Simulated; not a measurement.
## Run report: MoF6 (charge +1), geometry relaxation

System: MoF6 (molybdenum hexafluoride), charge +1, multiplicity 2.
Method: r2SCAN/def2-SVP, UKS, core potentials def2-SVP.

The geometry comes from this level: PBE0-D4/def2-TZVP. Figures and captions count atoms from 1; the log counts them from 0 in places.

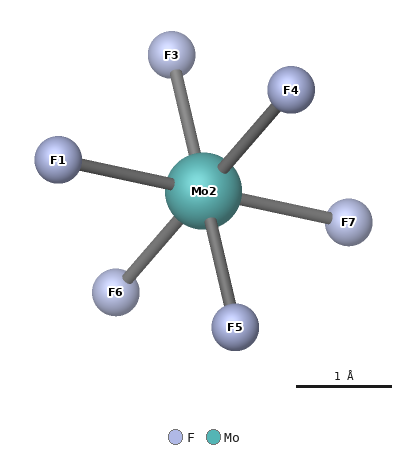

**Figure 1.** The input geometry (ball-and-stick view, seen at a tilt; atoms are numbered from 1 in the order of the input). Sticks mark near contacts. Bond lengths as drawn: F–Mo 1.82 Å.

### Input
```yaml
crystal:
  periodic: [false, false, false]
  atoms:
    - {symbol: F, position_ang: [-0.925160, -0.042080, 1.563080]}
    - {symbol: Mo, position_ang: [0.000010, -0.000010, -0.000020]}
    - {symbol: F, position_ang: [1.418590, -0.786180, 0.818850]}
    - {symbol: F, position_ang: [-0.657190, -1.637440, -0.433480]}
    - {symbol: F, position_ang: [-1.418950, 0.786070, -0.818310]}
    - {symbol: F, position_ang: [0.657480, 1.637440, 0.432970]}
    - {symbol: F, position_ang: [0.925220, 0.042200, -1.563080]}
basis:
  gaussian:
    orbitals: def2-SVP
total_charge: 1
magnetization:
  spin_polarized: true
  initial_magnetization: 1
hamiltonian:
  xc: {name: r2SCAN}
relax: {}
```

Run on 1 thread of Intel Xeon (Sapphire Rapids), 64 GiB of memory available, shared host.

Run as:
```bash
dft run input.yaml --threads 1 --pin off --max-ram 3480MiB --events-out events.jsonl --progress --plain --runs-dir runs
```

### The program's output
```
The last accepted step is kept in runs//last_step.txt (removed where the run ends without a failure and the disk answers)
Functional definition: r2SCAN
  name "r2SCAN"
  parameter k0 = 0.174
  parameter k1 = 0.065
  parameter a1 = 4.9479
  exchange = r2scan_x(k0 = k0, k1 = k1, a1 = a1)
  correlation = r2scan_c
1191 factors; their error is unknown
mean field evaluation 1: about -18114.5238 eV, gradient 6.9e1 eV
mean field evaluation 2: about -17777.0483 eV, gradient 2.4e2 eV
mean field evaluation 4: about -18126.2734 eV, gradient 3.2e1 eV
mean field evaluation 8: about -18130.1149 eV, gradient 1.0e1 eV
mean field evaluation 16: about -18130.5637 eV, gradient 2.9e-1 eV
mean field evaluation 32: about -18130.5183 eV, gradient 7.8e-5 eV
mean field evaluation 64: about -18130.5183 eV, gradient 4.9e-6 eV
mean field evaluation 96: about -18130.3766 eV, gradient 1.3e0 eV
mean field evaluation 128: about -18130.0349 eV, gradient 1.9e0 eV
mean field -18130.51834259 eV, -666.2842597835 hartree, gradient 1.1e-6 eV, S^2 0.761961; 10 other end points of the search recorded, 0 dependent functions left out
the calculation of the forces begins
reference -18130.51838708 eV, -666.2842614186 hartree; 34, 33 occupied and 81, 82 virtual orbitals, 1191 factors
relax step   1: F+E_penalty+E_count = -18130.51834259 eV  Δ(F+E_penalty+E_count) = +0.000e0 eV  max|allowed force component| = 5.374e-1 eV/Å  Δτ_max = 0.0000 Å  (586 SCF iters, accepted)
these checks for a lower state are left out or cut short: starts, cluster_reference, orbital_swaps, neighbouring_geometries, increment
1191 factors; their error is unknown
mean field -18130.54582729 eV, -666.2852698276 hartree, gradient 6.9e-6 eV, S^2 0.762816; 0 other end points of the search recorded, 0 dependent functions left out
[... from here on the field's lines of each further geometry are left out, up to the last ...]
relax step   2: F+E_penalty+E_count = -18130.54582729 eV  Δ(F+E_penalty+E_count) = -2.748e-2 eV  max|allowed force component| = 6.529e-2 eV/Å  Δτ_max = 0.0138 Å  (75 SCF iters, accepted)
relax step   3: F+E_penalty+E_count = -18130.54626143 eV  Δ(F+E_penalty+E_count) = -4.341e-4 eV  max|allowed force component| = 1.610e-3 eV/Å  Δτ_max = 0.0020 Å  (84 SCF iters, accepted)
relax step   4: F+E_penalty+E_count = -18130.55981813 eV  Δ(F+E_penalty+E_count) = -1.356e-2 eV  max|allowed force component| = 7.714e-1 eV/Å  Δτ_max = 0.0288 Å  (95 SCF iters, accepted)
relax step   5: F+E_penalty+E_count = -18130.55993730 eV  Δ(F+E_penalty+E_count) = -1.192e-4 eV  max|allowed force component| = 7.781e-1 eV/Å  Δτ_max = 0.0003 Å  (81 SCF iters, accepted)
relax step   6: F+E_penalty+E_count = -18130.60146750 eV  Δ(F+E_penalty+E_count) = -4.153e-2 eV  max|allowed force component| = 2.440e0 eV/Å  Δτ_max = 0.0576 Å  (123 SCF iters, accepted)
relax step   7: F+E_penalty+E_count = -18130.42507012 eV  Δ(F+E_penalty+E_count) = +1.764e-1 eV  max|allowed force component| = 6.527e0 eV/Å  Δτ_max = 0.1954 Å  (176 SCF iters, rejected (line search))
relax step   8: F+E_penalty+E_count = -18130.92130338 eV  Δ(F+E_penalty+E_count) = -3.198e-1 eV  max|allowed force component| = 3.879e0 eV/Å  Δτ_max = 0.0954 Å  (201 SCF iters, accepted)
relax step   9: F+E_penalty+E_count = -18131.18482638 eV  Δ(F+E_penalty+E_count) = -2.635e-1 eV  max|allowed force component| = 2.483e0 eV/Å  Δτ_max = 0.0971 Å  (91 SCF iters, accepted)
relax step  10: F+E_penalty+E_count = -18131.22788969 eV  Δ(F+E_penalty+E_count) = -4.306e-2 eV  max|allowed force component| = 3.882e0 eV/Å  Δτ_max = 0.1489 Å  (159 SCF iters, accepted)
relax step  11: F+E_penalty+E_count = -18131.35531946 eV  Δ(F+E_penalty+E_count) = -1.274e-1 eV  max|allowed force component| = 4.976e-1 eV/Å  Δτ_max = 0.0652 Å  (198 SCF iters, accepted)
relax step  12: F+E_penalty+E_count = -18131.36784462 eV  Δ(F+E_penalty+E_count) = -1.253e-2 eV  max|allowed force component| = 5.348e-1 eV/Å  Δτ_max = 0.1038 Å  (141 SCF iters, accepted)
relax step  13: F+E_penalty+E_count = -18131.32138929 eV  Δ(F+E_penalty+E_count) = +4.646e-2 eV  max|allowed force component| = 9.434e-1 eV/Å  Δτ_max = 0.1115 Å  (81 SCF iters, rejected (line search))
relax step  14: F+E_penalty+E_count = -18131.38135937 eV  Δ(F+E_penalty+E_count) = -1.351e-2 eV  max|allowed force component| = 2.478e-1 eV/Å  Δτ_max = 0.0555 Å  (83 SCF iters, accepted)
relax step  15: F+E_penalty+E_count = -18131.38561085 eV  Δ(F+E_penalty+E_count) = -4.251e-3 eV  max|allowed force component| = 3.556e-2 eV/Å  Δτ_max = 0.0225 Å  (83 SCF iters, accepted)
relax step  16: F+E_penalty+E_count = -18131.38606171 eV  Δ(F+E_penalty+E_count) = -4.509e-4 eV  max|allowed force component| = 3.988e-2 eV/Å  Δτ_max = 0.0444 Å  (80 SCF iters, accepted)
relax step  17: F+E_penalty+E_count = -18131.38653243 eV  Δ(F+E_penalty+E_count) = -4.707e-4 eV  max|allowed force component| = 2.927e-2 eV/Å  Δτ_max = 0.0152 Å  (85 SCF iters, accepted)
the calculation of the forces begins
reference -18131.38672344 eV, -666.3161721912 hartree; 34, 33 occupied and 81, 82 virtual orbitals, 1191 factors
relax step  18: F+E_penalty+E_count = -18131.38667925 eV  Δ(F+E_penalty+E_count) = -1.468e-4 eV  max|allowed force component| = 8.591e-3 eV/Å  Δτ_max = 0.0109 Å  (85 SCF iters, accepted)
1191 factors; their error is unknown
mean field evaluation 480: about -18128.7401 eV, gradient 2.7e1 eV
mean field evaluation 512: about -18131.2084 eV, gradient 8.0e-1 eV
```

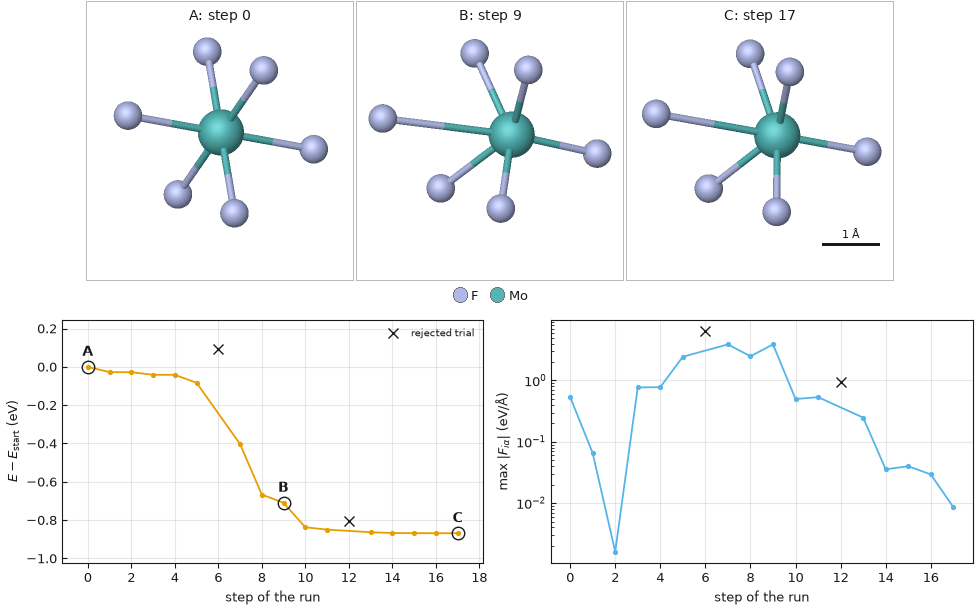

**Figure 2.** Frames of the relaxation (ball-and-stick view, seen at a tilt) above the curves, on which the letters mark them (the first geometry is step 0 here and step 1 in the log).

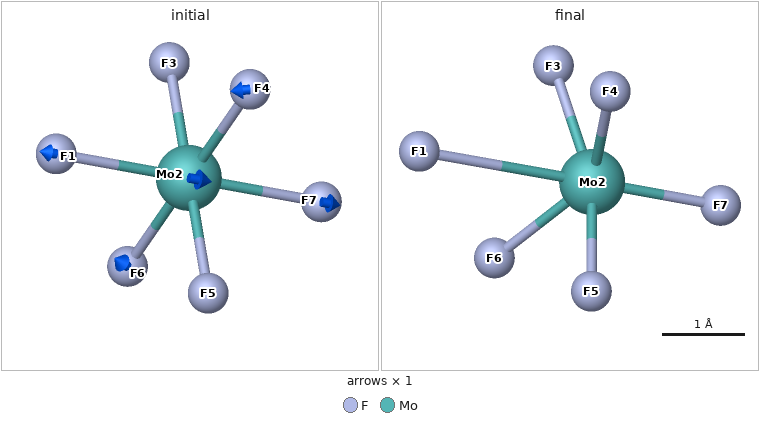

**Figure 3.** Before (left) and after (right) the relaxation, at one scale (ball-and-stick view, seen at a tilt). The blue arrows give the displacements, at true length. The atom that moves furthest after the best rigid fit is Mo2 (0.32 Å). By element the largest moves are Mo 0.32 Å, F 0.26 Å. Distances before and after: F1–Mo2 1.817 → 2.362 Å, Mo2–F7 1.817 → 1.762 Å, Mo2–F4 1.817 → 1.794 Å, Mo2–F3 1.817 → 1.798 Å. Among the angles that change: F4–Mo2–F6 180.0° → 144.6°, F1–Mo2–F6 90.0° → 71.9°, F4–Mo2–F7 90.0° → 107.7°. The energy falls by 0.868 eV in 17 geometry steps. Largest force component: 0.54 eV/Å at the start, 0.0086 eV/Å at the end. The line search rejected the trial steps at points 6, 12 (counted from 0) and went back. (Atoms are counted from 1 in the order of the input.)

```
mean field -18131.38667925 eV, -666.3161705673 hartree, gradient 7.4e-6 eV, S^2 0.752545; 5 other end points of the search recorded, 0 dependent functions left out
the calculation of the forces begins
reference -18131.38672344 eV, -666.3161721912 hartree; 34, 33 occupied and 81, 82 virtual orbitals, 1191 factors
Total energy: -18131.38672344 eV, -666.3161721912 hartree
Atom 0 at    -1.036782    -0.033249     1.760617 Å, force     0.000342    -0.001827    -0.000207 eV/Å
Atom 1 at     0.161497     0.004650    -0.274990 Å, force     0.008591    -0.000799    -0.005587 eV/Å
Atom 2 at     1.412303    -0.768757     0.758950 Å, force    -0.002209     0.001748     0.001474 eV/Å
Atom 3 at    -0.734580    -1.547772    -0.210561 Å, force    -0.004035     0.001856     0.001827 eV/Å
Atom 4 at    -1.363018     0.768381    -0.844065 Å, force    -0.003708    -0.002636    -0.000613 eV/Å
Atom 5 at     0.502182     1.533847     0.600685 Å, force     0.001758     0.000773     0.002254 eV/Å
Atom 6 at     1.058398     0.042901    -1.790626 Å, force    -0.000739     0.000885     0.000852 eV/Å
Dipole moment:     0.020258    -0.000392    -0.036111 e Å
```

### Trajectory as extended XYZ (Å, eV, eV/Å), 18 frames, from step=1 to step=18
```
7
Properties=species:S:1:pos:R:3:forces:R:3 step=1 energy=-18130.51834
F    -0.9252   -0.0421    1.5631   -0.3027  -0.0217   0.5165
Mo    0.0000    0.0000    0.0000    0.0002  -0.0005  -0.0008
F     1.4186   -0.7862    0.8188    0.4666  -0.2539   0.2762
F    -0.6572   -1.6374   -0.4335   -0.2239  -0.5370  -0.1403
F    -1.4189    0.7861   -0.8183   -0.4667   0.2540  -0.2760
F     0.6575    1.6374    0.4330    0.2243   0.5374   0.1405
F     0.9252    0.0422   -1.5631    0.3022   0.0216  -0.5161
7
Properties=species:S:1:pos:R:3:forces:R:3 step=2 energy=-18130.54583
F    -0.9318   -0.0437    1.5751   -0.0369  -0.0029   0.0629
Mo    0.0000    0.0000    0.0000    0.0003  -0.0006  -0.0010
F     1.4292   -0.7913    0.8261    0.0566  -0.0306   0.0337
F    -0.6634   -1.6495   -0.4364   -0.0273  -0.0649  -0.0168
F    -1.4296    0.7912   -0.8256   -0.0566   0.0308  -0.0336
F     0.6637    1.6495    0.4359    0.0275   0.0653   0.0171
F     0.9318    0.0438   -1.5751    0.0364   0.0028  -0.0624
7
Properties=species:S:1:pos:R:3:forces:R:3 step=3 energy=-18130.54626
F    -0.9327   -0.0440    1.5768   -0.0010   0.0000   0.0016
Mo    0.0000    0.0000    0.0000    0.0005  -0.0009  -0.0014
F     1.4307   -0.7920    0.8272    0.0011  -0.0005   0.0007
F    -0.6643   -1.6512   -0.4367   -0.0004  -0.0010  -0.0001
F    -1.4311    0.7919   -0.8266   -0.0011   0.0008  -0.0005
F     0.6647    1.6511    0.4363    0.0006   0.0015   0.0006
F     0.9327    0.0441   -1.5769    0.0004   0.0001  -0.0008
7
Properties=species:S:1:pos:R:3:forces:R:3 step=4 energy=-18130.55982
F    -0.9276   -0.0393    1.5695   -0.1911   0.0330   0.3328
Mo    0.0123   -0.0101   -0.0240    0.4544  -0.4427  -0.7714
F     1.4274   -0.7888    0.8383   -0.1255   0.0803   0.0112
F    -0.6723   -1.6540   -0.4285    0.0251   0.1675   0.0945
F    -1.4344    0.7951   -0.8155   -0.0467   0.0396   0.0650
F     0.6567    1.6483    0.4445   -0.0142   0.1028   0.0914
F     0.9379    0.0487   -1.5842   -0.1021   0.0194   0.1766
7
Properties=species:S:1:pos:R:3:forces:R:3 step=5 energy=-18130.55994
F    -0.9278   -0.0393    1.5698   -0.1909   0.0332   0.3326
Mo    0.0123   -0.0101   -0.0241    0.4587  -0.4417  -0.7781
F     1.4273   -0.7887    0.8383   -0.1258   0.0801   0.0117
F    -0.6723   -1.6539   -0.4285    0.0247   0.1672   0.0949
F    -1.4342    0.7950   -0.8154   -0.0472   0.0394   0.0655
F     0.6566    1.6482    0.4445   -0.0146   0.1027   0.0921
F     0.9380    0.0488   -1.5845   -0.1049   0.0193   0.1814
7
Properties=species:S:1:pos:R:3:forces:R:3 step=6 energy=-18130.60147
F    -0.9557   -0.0312    1.6195   -0.2603   0.0825   0.4635
Mo    0.0248   -0.0172   -0.0454    1.3995  -0.0750  -2.4399
F     1.4044   -0.7795    0.8303    0.0139  -0.0746   0.2816
F    -0.6670   -1.6364   -0.4199   -0.2038  -0.1836   0.1649
F    -1.4175    0.7821   -0.7985   -0.2697   0.0602   0.1426
F     0.6441    1.6263    0.4461   -0.0580   0.2140   0.3254
F     0.9668    0.0558   -1.6320   -0.6216  -0.0235   1.0618
7
Properties=species:S:1:pos:R:3:forces:R:3 step=7 energy=-18130.42507 accepted=F
F    -1.0487    0.0052    1.7874   -0.0210   0.0648   0.1800
Mo    0.0841   -0.0480   -0.1473    3.3504   3.3319  -6.5269
F     1.3248   -0.7495    0.8105    2.3877  -1.5730   2.3529
F    -0.6552   -1.5821   -0.3857   -1.7042  -3.1335  -0.0221
F    -1.3678    0.7381   -0.7343   -1.9274   0.8554  -0.3664
F     0.5963    1.5551    0.4650   -0.0409   0.8568   0.9366
F     1.0665    0.0813   -1.7957   -2.0445  -0.4023   3.4459
7
Properties=species:S:1:pos:R:3:forces:R:3 step=8 energy=-18130.92130
F    -0.9791   -0.0078    1.6676   -0.2300   0.2148   0.6638
Mo    0.0706   -0.0402   -0.1258    1.5683   1.2400  -3.8794
F     1.3766   -0.7710    0.8384    0.2647  -0.2667   0.5148
F    -0.6738   -1.6272   -0.4003   -0.5397  -0.7772   0.2720
F    -1.4137    0.7714   -0.7671    0.1559  -0.1763   0.3351
F     0.6197    1.6093    0.4724   -0.3705  -0.0857   0.6011
F     0.9997    0.0656   -1.6853   -0.8487  -0.1488   1.4926
7
Properties=species:S:1:pos:R:3:forces:R:3 step=9 energy=-18131.18483
F    -1.0037    0.0230    1.7291    0.0014   0.1061   0.1862
Mo    0.1139   -0.0540   -0.2117    1.3780   2.4833  -2.3941
F     1.3478   -0.7632    0.8404    0.5029  -0.4582   0.6443
F    -0.6830   -1.6206   -0.3767   -0.5433  -0.8887   0.1805
F    -1.4005    0.7556   -0.7387   -0.1055  -0.0836   0.1019
F     0.5851    1.5838    0.5089   -0.4976  -0.9268   0.0538
F     1.0404    0.0754   -1.7513   -0.7357  -0.2322   1.2274
7
Properties=species:S:1:pos:R:3:forces:R:3 step=10 energy=-18131.22789
F    -1.0066    0.0823    1.7939    0.0336  -0.0626  -0.0756
Mo    0.1768   -0.0294   -0.3444   -1.2373  -0.5329   3.8822
F     1.3358   -0.7699    0.8461   -0.4546   0.2181  -0.7885
F    -0.7044   -1.6273   -0.3402    0.6468   1.0353  -0.1163
F    -1.3880    0.7395   -0.7289   -0.1284  -0.0196  -0.3299
F     0.5146    1.5221    0.5717   -0.0404  -0.7247  -0.6050
F     1.0718    0.0828   -1.7982    1.1803   0.0863  -1.9668
7
Properties=species:S:1:pos:R:3:forces:R:3 step=11 energy=-18131.35532
F    -1.0133    0.0618    1.7876    0.0221  -0.0345  -0.0213
Mo    0.1502   -0.0338   -0.2849    0.4976   0.2810  -0.0087
F     1.3408   -0.7697    0.8404   -0.0836  -0.0829  -0.0945
F    -0.6913   -1.6185   -0.3568    0.0587   0.1771   0.1219
F    -1.3930    0.7437   -0.7367   -0.2757   0.0147  -0.1360
F     0.5391    1.5332    0.5393   -0.1050  -0.2551  -0.0195
F     1.0674    0.0833   -1.7889   -0.1141  -0.1003   0.1581
7
Properties=species:S:1:pos:R:3:forces:R:3 step=12 energy=-18131.36785
F    -1.0001    0.0252    1.8046   -0.0324  -0.0240  -0.0371
Mo    0.1645   -0.0062   -0.2939   -0.2489   0.1128  -0.1972
F     1.3538   -0.7887    0.7938    0.1859  -0.0443   0.0626
F    -0.7083   -1.5535   -0.2776   -0.2916  -0.5164   0.0034
F    -1.3949    0.7378   -0.8088    0.1965  -0.0413   0.0191
F     0.4986    1.5146    0.5706    0.1273   0.5348   0.3037
F     1.0864    0.0708   -1.7886    0.0632  -0.0215  -0.1546
7
Properties=species:S:1:pos:R:3:forces:R:3 step=13 energy=-18131.32139 accepted=F
F    -0.9626   -0.0049    1.7039   -0.1989   0.0261   0.2940
Mo    0.1397    0.0047   -0.2448   -0.5267  -0.0843   0.3243
F     1.3888   -0.7991    0.7951   -0.3474   0.3035  -0.2899
F    -0.7197   -1.5713   -0.2700   -0.0981  -0.0098   0.1329
F    -1.4132    0.7554   -0.8334    0.7248  -0.2886   0.3090
F     0.5238    1.5600    0.5757   -0.1006   0.0072   0.1732
F     1.0432    0.0551   -1.7265    0.5470   0.0458  -0.9434
7
Properties=species:S:1:pos:R:3:forces:R:3 step=14 energy=-18131.38136
F    -1.0049    0.0061    1.7526   -0.0526  -0.0133   0.0696
Mo    0.1605    0.0022   -0.2795   -0.0421  -0.1307  -0.1214
F     1.3811   -0.7767    0.7859    0.0162   0.0218  -0.0441
F    -0.7157   -1.5557   -0.2573   -0.0971  -0.1611   0.0260
F    -1.3863    0.7531   -0.8102    0.1062  -0.0044  -0.0201
F     0.4991    1.5268    0.5979    0.0600   0.2478   0.1141
F     1.0662    0.0442   -1.7893    0.0095   0.0399  -0.0241
7
Properties=species:S:1:pos:R:3:forces:R:3 step=15 energy=-18131.38561
F    -1.0180   -0.0073    1.7649   -0.0161  -0.0047   0.0069
Mo    0.1607    0.0012   -0.2793   -0.0356  -0.0015   0.0228
F     1.3915   -0.7745    0.7754    0.0214   0.0155  -0.0140
F    -0.7226   -1.5583   -0.2423   -0.0140   0.0174   0.0103
F    -1.3744    0.7604   -0.8267    0.0349  -0.0137  -0.0033
F     0.5001    1.5332    0.5993    0.0017  -0.0292  -0.0179
F     1.0626    0.0453   -1.7913    0.0076   0.0162  -0.0048
7
Properties=species:S:1:pos:R:3:forces:R:3 step=16 energy=-18131.38606
F    -1.0243   -0.0245    1.7529   -0.0182  -0.0008   0.0251
Mo    0.1599    0.0036   -0.2739   -0.0178  -0.0035   0.0057
F     1.4156   -0.7716    0.7511    0.0332  -0.0100   0.0181
F    -0.7395   -1.5469   -0.2028    0.0196   0.0199  -0.0216
F    -1.3603    0.7663   -0.8547   -0.0166   0.0138  -0.0088
F     0.4897    1.5292    0.6167    0.0097  -0.0245  -0.0399
F     1.0589    0.0439   -1.7893   -0.0099   0.0051   0.0214
7
Properties=species:S:1:pos:R:3:forces:R:3 step=17 energy=-18131.38653
F    -1.0351   -0.0225    1.7609    0.0043  -0.0053   0.0020
Mo    0.1606    0.0013   -0.2745    0.0061   0.0293  -0.0143
F     1.4154   -0.7693    0.7566   -0.0154  -0.0136   0.0036
F    -0.7356   -1.5502   -0.2150    0.0096  -0.0111   0.0134
F    -1.3639    0.7652   -0.8443    0.0074   0.0050   0.0002
F     0.4996    1.5299    0.6052   -0.0087  -0.0026  -0.0029
F     1.0590    0.0456   -1.7890   -0.0035  -0.0017  -0.0020
7
Properties=species:S:1:pos:R:3:forces:R:3 step=18 energy=-18131.38668
F    -1.0368   -0.0332    1.7606    0.0003  -0.0018  -0.0002
Mo    0.1615    0.0046   -0.2750    0.0086  -0.0008  -0.0056
F     1.4123   -0.7688    0.7590   -0.0022   0.0017   0.0015
F    -0.7346   -1.5478   -0.2106   -0.0040   0.0019   0.0018
F    -1.3630    0.7684   -0.8441   -0.0037  -0.0026  -0.0006
F     0.5022    1.5338    0.6007    0.0018   0.0008   0.0023
F     1.0584    0.0429   -1.7906   -0.0007   0.0009   0.0009
```

### Key numbers

| quantity | value |
| --- | --- |
| outcome | converged |
| total energy | −666.316172 hartree |
| basis functions | 115 |
| largest force | 0.010 eV/Å |
| ⟨S²⟩ | 0.753 |
| SCF solution under orbital rotations | stable |
| wall time | 14 min |
| peak memory | 0.41 GiB |
